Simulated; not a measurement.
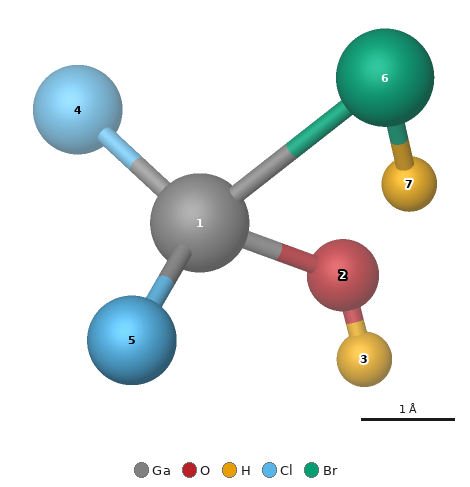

Fig. 1: The starting structure (ball-and-stick view, seen at a tilt; atoms are numbered from 1 in the order of the input). Sticks mark near contacts. Bond lengths as drawn: Br–Ga 2.72 Å, Br–H 1.55 Å, Cl–Ga 2.13 to 2.14 Å, Ga–O 1.84 Å and H–O 0.95 Å.

## GaH$_{2}$BrCl$_{2}$O: molecular dynamics (part 1 of 3)

System: GaH$_{2}$BrCl$_{2}$O.
Method: RHF/def2-SVP.

It belongs to a series of runs on one base structure; here: dynamics from the highest image of the converged band. Figures and captions count atoms from 1; the log counts them from 0 in places.

### The program's output
```
Engine: dft, aarch64-unknown-linux-gnu
Functional definition: HF
  exchange = exact_x
  correlation = 0
1244 factors; integrals over basis functions are off by at most 3.3e-4 eV
mean field evaluation 1: about -149386.0862 eV, gradient 3.4e1 eV
mean field evaluation 2: about -149386.1188 eV, gradient 3.4e1 eV
mean field evaluation 4: about -149388.5666 eV, gradient 2.7e0 eV
mean field evaluation 8: about -149388.5912 eV, gradient 1.8e-4 eV
mean field -149388.59124481 eV, -5489.9294690227 hartree, gradient 1.2e-5 eV, S^2 0.000000; 0 other end points of the search recorded, 0 dependent functions left out
the calculation of the forces begins
reference -149388.59124481 eV, -5489.9294690227 hartree; 55, 55 occupied and 69, 69 virtual orbitals, 1244 factors
md step     0: t =     0.00 fs  T =   100.0 K  F+E_penalty+E_count = -149388.59124481 eV  E_kin = 0.064630 eV  conserved = -149388.52661481 eV  (36 SCF iters)
these checks for a lower state are left out or cut short: starts, cluster_reference, orbital_swaps, neighbouring_geometries, increment
1244 factors; integrals over basis functions are off by at most 3.3e-4 eV
mean field evaluation 16: about -149388.5906 eV, gradient 1.8e-3 eV
mean field -149388.59058071 eV, -5489.9294446176 hartree, gradient 2.2e-5 eV, S^2 0.000000; 0 other end points of the search recorded, 0 dependent functions left out
the calculation of the forces begins
reference -149388.59058071 eV, -5489.9294446176 hartree; 55, 55 occupied and 69, 69 virtual orbitals, 1244 factors
md step     1: t =     0.50 fs  T =    99.0 K  F+E_penalty+E_count = -149388.59058071 eV  E_kin = 0.063992 eV  conserved = -149388.52658892 eV  (35 SCF iters)
[... from here on the SCF iterations and repeated set-up lines of each step are left out, up to the last step ...]
md step     2: t =     1.00 fs  T =    96.7 K  F+E_penalty+E_count = -149388.58903954 eV  E_kin = 0.062516 eV  conserved = -149388.52652366 eV  (35 SCF iters)
md step     3: t =     1.50 fs  T =    94.7 K  F+E_penalty+E_count = -149388.58764758 eV  E_kin = 0.061189 eV  conserved = -149388.52645905 eV  (29 SCF iters)
md step     4: t =     2.00 fs  T =    94.4 K  F+E_penalty+E_count = -149388.58743112 eV  E_kin = 0.061000 eV  conserved = -149388.52643086 eV  (29 SCF iters)
md step     5: t =     2.50 fs  T =    96.5 K  F+E_penalty+E_count = -149388.58885269 eV  E_kin = 0.062398 eV  conserved = -149388.52645517 eV  (28 SCF iters)
md step     6: t =     3.00 fs  T =   100.6 K  F+E_penalty+E_count = -149388.59155753 eV  E_kin = 0.065036 eV  conserved = -149388.52652184 eV  (27 SCF iters)
md step     7: t =     3.50 fs  T =   105.1 K  F+E_penalty+E_count = -149388.59453470 eV  E_kin = 0.067937 eV  conserved = -149388.52659794 eV  (35 SCF iters)
md step     8: t =     4.00 fs  T =   108.3 K  F+E_penalty+E_count = -149388.59663456 eV  E_kin = 0.069993 eV  conserved = -149388.52664153 eV  (35 SCF iters)
md step     9: t =     4.50 fs  T =   109.2 K  F+E_penalty+E_count = -149388.59721974 eV  E_kin = 0.070596 eV  conserved = -149388.52662348 eV  (35 SCF iters)
md step    10: t =     5.00 fs  T =   108.4 K  F+E_penalty+E_count = -149388.59660214 eV  E_kin = 0.070053 eV  conserved = -149388.52654922 eV  (35 SCF iters)
md step    11: t =     5.50 fs  T =   107.5 K  F+E_penalty+E_count = -149388.59594350 eV  E_kin = 0.069481 eV  conserved = -149388.52646252 eV  (34 SCF iters)
md step    12: t =     6.00 fs  T =   108.6 K  F+E_penalty+E_count = -149388.59658184 eV  E_kin = 0.070162 eV  conserved = -149388.52641982 eV  (27 SCF iters)
md step    13: t =     6.50 fs  T =   112.5 K  F+E_penalty+E_count = -149388.59917982 eV  E_kin = 0.072731 eV  conserved = -149388.52644909 eV  (27 SCF iters)
md step    14: t =     7.00 fs  T =   118.8 K  F+E_penalty+E_count = -149388.60330668 eV  E_kin = 0.076779 eV  conserved = -149388.52652789 eV  (28 SCF iters)
md step    15: t =     7.50 fs  T =   125.6 K  F+E_penalty+E_count = -149388.60777377 eV  E_kin = 0.081172 eV  conserved = -149388.52660212 eV  (34 SCF iters)
md step    16: t =     8.00 fs  T =   131.2 K  F+E_penalty+E_count = -149388.61145296 eV  E_kin = 0.084826 eV  conserved = -149388.52662648 eV  (35 SCF iters)
md step    17: t =     8.50 fs  T =   135.2 K  F+E_penalty+E_count = -149388.61397227 eV  E_kin = 0.087380 eV  conserved = -149388.52659196 eV  (34 SCF iters)
md step    18: t =     9.00 fs  T =   138.2 K  F+E_penalty+E_count = -149388.61586108 eV  E_kin = 0.089335 eV  conserved = -149388.52652583 eV  (27 SCF iters)
md step    19: t =     9.50 fs  T =   141.8 K  F+E_penalty+E_count = -149388.61814458 eV  E_kin = 0.091675 eV  conserved = -149388.52646941 eV  (27 SCF iters)
md step    20: t =    10.00 fs  T =   147.4 K  F+E_penalty+E_count = -149388.62170397 eV  E_kin = 0.095248 eV  conserved = -149388.52645554 eV  (27 SCF iters)
md step    21: t =    10.50 fs  T =   155.1 K  F+E_penalty+E_count = -149388.62675878 eV  E_kin = 0.100265 eV  conserved = -149388.52649414 eV  (27 SCF iters)
md step    22: t =    11.00 fs  T =   164.2 K  F+E_penalty+E_count = -149388.63270801 eV  E_kin = 0.106140 eV  conserved = -149388.52656829 eV  (34 SCF iters)
md step    23: t =    11.50 fs  T =   172.9 K  F+E_penalty+E_count = -149388.63839700 eV  E_kin = 0.111757 eV  conserved = -149388.52664045 eV  (35 SCF iters)
md step    24: t =    12.00 fs  T =   179.5 K  F+E_penalty+E_count = -149388.64270664 eV  E_kin = 0.116038 eV  conserved = -149388.52666884 eV  (35 SCF iters)
md step    25: t =    12.50 fs  T =   183.5 K  F+E_penalty+E_count = -149388.64519875 eV  E_kin = 0.118568 eV  conserved = -149388.52663103 eV  (35 SCF iters)
md step    26: t =    13.00 fs  T =   185.5 K  F+E_penalty+E_count = -149388.64645101 eV  E_kin = 0.119908 eV  conserved = -149388.52654309 eV  (35 SCF iters)
md step    27: t =    13.50 fs  T =   187.8 K  F+E_penalty+E_count = -149388.64780001 eV  E_kin = 0.121343 eV  conserved = -149388.52645672 eV  (35 SCF iters)
md step    28: t =    14.00 fs  T =   192.1 K  F+E_penalty+E_count = -149388.65055448 eV  E_kin = 0.124127 eV  conserved = -149388.52642727 eV  (34 SCF iters)
md step    29: t =    14.50 fs  T =   199.1 K  F+E_penalty+E_count = -149388.65516574 eV  E_kin = 0.128693 eV  conserved = -149388.52647298 eV  (35 SCF iters)
md step    30: t =    15.00 fs  T =   207.9 K  F+E_penalty+E_count = -149388.66095570 eV  E_kin = 0.134394 eV  conserved = -149388.52656135 eV  (35 SCF iters)
md step    31: t =    15.50 fs  T =   216.6 K  F+E_penalty+E_count = -149388.66660115 eV  E_kin = 0.139966 eV  conserved = -149388.52663542 eV  (34 SCF iters)
md step    32: t =    16.00 fs  T =   223.3 K  F+E_penalty+E_count = -149388.67099020 eV  E_kin = 0.144335 eV  conserved = -149388.52665511 eV  (35 SCF iters)
md step    33: t =    16.50 fs  T =   227.8 K  F+E_penalty+E_count = -149388.67383981 eV  E_kin = 0.147221 eV  conserved = -149388.52661858 eV  (35 SCF iters)
md step    34: t =    17.00 fs  T =   230.8 K  F+E_penalty+E_count = -149388.67573385 eV  E_kin = 0.149178 eV  conserved = -149388.52655573 eV  (34 SCF iters)
md step    35: t =    17.50 fs  T =   233.9 K  F+E_penalty+E_count = -149388.67766720 eV  E_kin = 0.151162 eV  conserved = -149388.52650540 eV  (34 SCF iters)
md step    36: t =    18.00 fs  T =   238.2 K  F+E_penalty+E_count = -149388.68043357 eV  E_kin = 0.153938 eV  conserved = -149388.52649586 eV  (34 SCF iters)
md step    37: t =    18.50 fs  T =   243.9 K  F+E_penalty+E_count = -149388.68418171 eV  E_kin = 0.157650 eV  conserved = -149388.52653186 eV  (34 SCF iters)
md step    38: t =    19.00 fs  T =   250.3 K  F+E_penalty+E_count = -149388.68833653 eV  E_kin = 0.161743 eV  conserved = -149388.52659383 eV  (35 SCF iters)
md step    39: t =    19.50 fs  T =   255.7 K  F+E_penalty+E_count = -149388.69190883 eV  E_kin = 0.165263 eV  conserved = -149388.52664572 eV  (35 SCF iters)
md step    40: t =    20.00 fs  T =   259.0 K  F+E_penalty+E_count = -149388.69406247 eV  E_kin = 0.167410 eV  conserved = -149388.52665225 eV  (35 SCF iters)
md step    41: t =    20.50 fs  T =   260.0 K  F+E_penalty+E_count = -149388.69466161 eV  E_kin = 0.168061 eV  conserved = -149388.52660105 eV  (34 SCF iters)
md step    42: t =    21.00 fs  T =   259.8 K  F+E_penalty+E_count = -149388.69445487 eV  E_kin = 0.167938 eV  conserved = -149388.52651733 eV  (36 SCF iters)
md step    43: t =    21.50 fs  T =   260.3 K  F+E_penalty+E_count = -149388.69468711 eV  E_kin = 0.168233 eV  conserved = -149388.52645416 eV  (35 SCF iters)
md step    44: t =    22.00 fs  T =   262.8 K  F+E_penalty+E_count = -149388.69629734 eV  E_kin = 0.169840 eV  conserved = -149388.52645774 eV  (35 SCF iters)
md step    45: t =    22.50 fs  T =   267.2 K  F+E_penalty+E_count = -149388.69923197 eV  E_kin = 0.172701 eV  conserved = -149388.52653069 eV  (35 SCF iters)
md step    46: t =    23.00 fs  T =   272.0 K  F+E_penalty+E_count = -149388.70240569 eV  E_kin = 0.175777 eV  conserved = -149388.52662862 eV  (35 SCF iters)
md step    47: t =    23.50 fs  T =   274.9 K  F+E_penalty+E_count = -149388.70436567 eV  E_kin = 0.177673 eV  conserved = -149388.52669226 eV  (35 SCF iters)
md step    48: t =    24.00 fs  T =   274.6 K  F+E_penalty+E_count = -149388.70418234 eV  E_kin = 0.177495 eV  conserved = -149388.52668753 eV  (35 SCF iters)
md step    49: t =    24.50 fs  T =   271.3 K  F+E_penalty+E_count = -149388.70197256 eV  E_kin = 0.175351 eV  conserved = -149388.52662174 eV  (35 SCF iters)
md step    50: t =    25.00 fs  T =   266.5 K  F+E_penalty+E_count = -149388.69879514 eV  E_kin = 0.172263 eV  conserved = -149388.52653235 eV  (35 SCF iters)
md step    51: t =    25.50 fs  T =   262.4 K  F+E_penalty+E_count = -149388.69607450 eV  E_kin = 0.169611 eV  conserved = -149388.52646338 eV  (35 SCF iters)
md step    52: t =    26.00 fs  T =   260.7 K  F+E_penalty+E_count = -149388.69491089 eV  E_kin = 0.168466 eV  conserved = -149388.52644507 eV  (35 SCF iters)
md step    53: t =    26.50 fs  T =   261.7 K  F+E_penalty+E_count = -149388.69560353 eV  E_kin = 0.169121 eV  conserved = -149388.52648230 eV  (36 SCF iters)
md step    54: t =    27.00 fs  T =   264.6 K  F+E_penalty+E_count = -149388.69757148 eV  E_kin = 0.171018 eV  conserved = -149388.52655354 eV  (35 SCF iters)
md step    55: t =    27.50 fs  T =   267.8 K  F+E_penalty+E_count = -149388.69969258 eV  E_kin = 0.173073 eV  conserved = -149388.52662005 eV  (36 SCF iters)
md step    56: t =    28.00 fs  T =   269.6 K  F+E_penalty+E_count = -149388.70091440 eV  E_kin = 0.174271 eV  conserved = -149388.52664343 eV  (36 SCF iters)
md step    57: t =    28.50 fs  T =   269.6 K  F+E_penalty+E_count = -149388.70084616 eV  E_kin = 0.174237 eV  conserved = -149388.52660935 eV  (35 SCF iters)
md step    58: t =    29.00 fs  T =   268.3 K  F+E_penalty+E_count = -149388.69997484 eV  E_kin = 0.173434 eV  conserved = -149388.52654077 eV  (36 SCF iters)
md step    59: t =    29.50 fs  T =   267.4 K  F+E_penalty+E_count = -149388.69930937 eV  E_kin = 0.172822 eV  conserved = -149388.52648734 eV  (36 SCF iters)
md step    60: t =    30.00 fs  T =   267.9 K  F+E_penalty+E_count = -149388.69963218 eV  E_kin = 0.173142 eV  conserved = -149388.52649005 eV  (36 SCF iters)
md step    61: t =    30.50 fs  T =   269.8 K  F+E_penalty+E_count = -149388.70089004 eV  E_kin = 0.174342 eV  conserved = -149388.52654790 eV  (35 SCF iters)
md step    62: t =    31.00 fs  T =   271.7 K  F+E_penalty+E_count = -149388.70220973 eV  E_kin = 0.175591 eV  conserved = -149388.52661830 eV  (35 SCF iters)
md step    63: t =    31.50 fs  T =   272.1 K  F+E_penalty+E_count = -149388.70253455 eV  E_kin = 0.175884 eV  conserved = -149388.52665027 eV  (35 SCF iters)
md step    64: t =    32.00 fs  T =   270.4 K  F+E_penalty+E_count = -149388.70139034 eV  E_kin = 0.174769 eV  conserved = -149388.52662120 eV  (35 SCF iters)
md step    65: t =    32.50 fs  T =   267.2 K  F+E_penalty+E_count = -149388.69923741 eV  E_kin = 0.172690 eV  conserved = -149388.52654747 eV  (35 SCF iters)
md step    66: t =    33.00 fs  T =   264.2 K  F+E_penalty+E_count = -149388.69722808 eV  E_kin = 0.170758 eV  conserved = -149388.52646967 eV  (28 SCF iters)
md step    67: t =    33.50 fs  T =   263.3 K  F+E_penalty+E_count = -149388.69658079 eV  E_kin = 0.170152 eV  conserved = -149388.52642873 eV  (27 SCF iters)
md step    68: t =    34.00 fs  T =   265.3 K  F+E_penalty+E_count = -149388.69794116 eV  E_kin = 0.171495 eV  conserved = -149388.52644616 eV  (28 SCF iters)
md step    69: t =    34.50 fs  T =   270.0 K  F+E_penalty+E_count = -149388.70103796 eV  E_kin = 0.174522 eV  conserved = -149388.52651626 eV  (28 SCF iters)
md step    70: t =    35.00 fs  T =   275.7 K  F+E_penalty+E_count = -149388.70477341 eV  E_kin = 0.178166 eV  conserved = -149388.52660729 eV  (36 SCF iters)
md step    71: t =    35.50 fs  T =   280.1 K  F+E_penalty+E_count = -149388.70771977 eV  E_kin = 0.181045 eV  conserved = -149388.52667431 eV  (36 SCF iters)
md step    72: t =    36.00 fs  T =   281.8 K  F+E_penalty+E_count = -149388.70882362 eV  E_kin = 0.182144 eV  conserved = -149388.52667945 eV  (36 SCF iters)
md step    73: t =    36.50 fs  T =   280.6 K  F+E_penalty+E_count = -149388.70798841 eV  E_kin = 0.181373 eV  conserved = -149388.52661538 eV  (36 SCF iters)
md step    74: t =    37.00 fs  T =   278.0 K  F+E_penalty+E_count = -149388.70617785 eV  E_kin = 0.179661 eV  conserved = -149388.52651646 eV  (36 SCF iters)
md step    75: t =    37.50 fs  T =   276.1 K  F+E_penalty+E_count = -149388.70488724 eV  E_kin = 0.178445 eV  conserved = -149388.52644175 eV  (28 SCF iters)
md step    76: t =    38.00 fs  T =   276.7 K  F+E_penalty+E_count = -149388.70524671 eV  E_kin = 0.178810 eV  conserved = -149388.52643627 eV  (28 SCF iters)
md step    77: t =    38.50 fs  T =   279.8 K  F+E_penalty+E_count = -149388.70734841 eV  E_kin = 0.180851 eV  conserved = -149388.52649748 eV  (28 SCF iters)
md step    78: t =    39.00 fs  T =   284.2 K  F+E_penalty+E_count = -149388.71028169 eV  E_kin = 0.183702 eV  conserved = -149388.52657950 eV  (28 SCF iters)
md step    79: t =    39.50 fs  T =   288.1 K  F+E_penalty+E_count = -149388.71281793 eV  E_kin = 0.186188 eV  conserved = -149388.52662959 eV  (36 SCF iters)
md step    80: t =    40.00 fs  T =   290.2 K  F+E_penalty+E_count = -149388.71421002 eV  E_kin = 0.187587 eV  conserved = -149388.52662295 eV  (36 SCF iters)
md step    81: t =    40.50 fs  T =   290.9 K  F+E_penalty+E_count = -149388.71457459 eV  E_kin = 0.188002 eV  conserved = -149388.52657301 eV  (36 SCF iters)
md step    82: t =    41.00 fs  T =   291.2 K  F+E_penalty+E_count = -149388.71469869 eV  E_kin = 0.188184 eV  conserved = -149388.52651518 eV  (28 SCF iters)
md step    83: t =    41.50 fs  T =   292.4 K  F+E_penalty+E_count = -149388.71549359 eV  E_kin = 0.189009 eV  conserved = -149388.52648472 eV  (27 SCF iters)
md step    84: t =    42.00 fs  T =   295.4 K  F+E_penalty+E_count = -149388.71744325 eV  E_kin = 0.190944 eV  conserved = -149388.52649922 eV  (28 SCF iters)
md step    85: t =    42.50 fs  T =   299.8 K  F+E_penalty+E_count = -149388.72032369 eV  E_kin = 0.193772 eV  conserved = -149388.52655149 eV  (27 SCF iters)
md step    86: t =    43.00 fs  T =   304.3 K  F+E_penalty+E_count = -149388.72331290 eV  E_kin = 0.196700 eV  conserved = -149388.52661277 eV  (35 SCF iters)
md step    87: t =    43.50 fs  T =   307.6 K  F+E_penalty+E_count = -149388.72544649 eV  E_kin = 0.198802 eV  conserved = -149388.52664451 eV  (36 SCF iters)
md step    88: t =    44.00 fs  T =   308.8 K  F+E_penalty+E_count = -149388.72621942 eV  E_kin = 0.199600 eV  conserved = -149388.52661914 eV  (35 SCF iters)
md step    89: t =    44.50 fs  T =   308.6 K  F+E_penalty+E_count = -149388.72600497 eV  E_kin = 0.199463 eV  conserved = -149388.52654165 eV  (36 SCF iters)
md step    90: t =    45.00 fs  T =   308.7 K  F+E_penalty+E_count = -149388.72596836 eV  E_kin = 0.199514 eV  conserved = -149388.52645481 eV  (28 SCF iters)
md step    91: t =    45.50 fs  T =   311.0 K  F+E_penalty+E_count = -149388.72740874 eV  E_kin = 0.200992 eV  conserved = -149388.52641671 eV  (28 SCF iters)
md step    92: t =    46.00 fs  T =   316.3 K  F+E_penalty+E_count = -149388.73088922 eV  E_kin = 0.204431 eV  conserved = -149388.52645799 eV  (28 SCF iters)
md step    93: t =    46.50 fs  T =   323.7 K  F+E_penalty+E_count = -149388.73578015 eV  E_kin = 0.209223 eV  conserved = -149388.52655667 eV  (36 SCF iters)
md step    94: t =    47.00 fs  T =   331.0 K  F+E_penalty+E_count = -149388.74059092 eV  E_kin = 0.213938 eV  conserved = -149388.52665308 eV  (36 SCF iters)
md step    95: t =    47.50 fs  T =   336.0 K  F+E_penalty+E_count = -149388.74386726 eV  E_kin = 0.217175 eV  conserved = -149388.52669267 eV  (35 SCF iters)
md step    96: t =    48.00 fs  T =   337.9 K  F+E_penalty+E_count = -149388.74502234 eV  E_kin = 0.218363 eV  conserved = -149388.52665916 eV  (36 SCF iters)
md step    97: t =    48.50 fs  T =   337.3 K  F+E_penalty+E_count = -149388.74459575 eV  E_kin = 0.218019 eV  conserved = -149388.52657703 eV  (36 SCF iters)
md step    98: t =    49.00 fs  T =   336.4 K  F+E_penalty+E_count = -149388.74388235 eV  E_kin = 0.217391 eV  conserved = -149388.52649174 eV  (35 SCF iters)
md step    99: t =    49.50 fs  T =   337.0 K  F+E_penalty+E_count = -149388.74422825 eV  E_kin = 0.217784 eV  conserved = -149388.52644436 eV  (27 SCF iters)
md step   100: t =    50.00 fs  T =   340.3 K  F+E_penalty+E_count = -149388.74638335 eV  E_kin = 0.219929 eV  conserved = -149388.52645437 eV  (28 SCF iters)
md step   101: t =    50.50 fs  T =   346.1 K  F+E_penalty+E_count = -149388.75019112 eV  E_kin = 0.223678 eV  conserved = -149388.52651296 eV  (28 SCF iters)
md step   102: t =    51.00 fs  T =   353.0 K  F+E_penalty+E_count = -149388.75472711 eV  E_kin = 0.228140 eV  conserved = -149388.52658700 eV  (36 SCF iters)
md step   103: t =    51.50 fs  T =   359.3 K  F+E_penalty+E_count = -149388.75881936 eV  E_kin = 0.232185 eV  conserved = -149388.52663414 eV  (36 SCF iters)
md step   104: t =    52.00 fs  T =   363.7 K  F+E_penalty+E_count = -149388.76170886 eV  E_kin = 0.235083 eV  conserved = -149388.52662554 eV  (36 SCF iters)
md step   105: t =    52.50 fs  T =   366.6 K  F+E_penalty+E_count = -149388.76348740 eV  E_kin = 0.236920 eV  conserved = -149388.52656753 eV  (36 SCF iters)
md step   106: t =    53.00 fs  T =   369.0 K  F+E_penalty+E_count = -149388.76499571 eV  E_kin = 0.238493 eV  conserved = -149388.52650302 eV  (36 SCF iters)
md step   107: t =    53.50 fs  T =   372.4 K  F+E_penalty+E_count = -149388.76717696 eV  E_kin = 0.240694 eV  conserved = -149388.52648306 eV  (35 SCF iters)
md step   108: t =    54.00 fs  T =   377.2 K  F+E_penalty+E_count = -149388.77031477 eV  E_kin = 0.243788 eV  conserved = -149388.52652715 eV  (36 SCF iters)
md step   109: t =    54.50 fs  T =   382.4 K  F+E_penalty+E_count = -149388.77374811 eV  E_kin = 0.247142 eV  conserved = -149388.52660575 eV  (35 SCF iters)
md step   110: t =    55.00 fs  T =   386.3 K  F+E_penalty+E_count = -149388.77631131 eV  E_kin = 0.249648 eV  conserved = -149388.52666375 eV  (35 SCF iters)
md step   111: t =    55.50 fs  T =   387.6 K  F+E_penalty+E_count = -149388.77715792 eV  E_kin = 0.250496 eV  conserved = -149388.52666192 eV  (35 SCF iters)
```

Timing: the run behind this (7 atoms in its input) needed 8 min on 2 threads of Arm Neoverse V2, with a peak memory of 0.34 GiB. The command was `dft run input.yaml --threads 2 --pin off --max-ram 3072MiB --backend cpu --events-out ev --progress --plain --runs-dir out`. The host was shared, so the time is rough. The program was a development build.
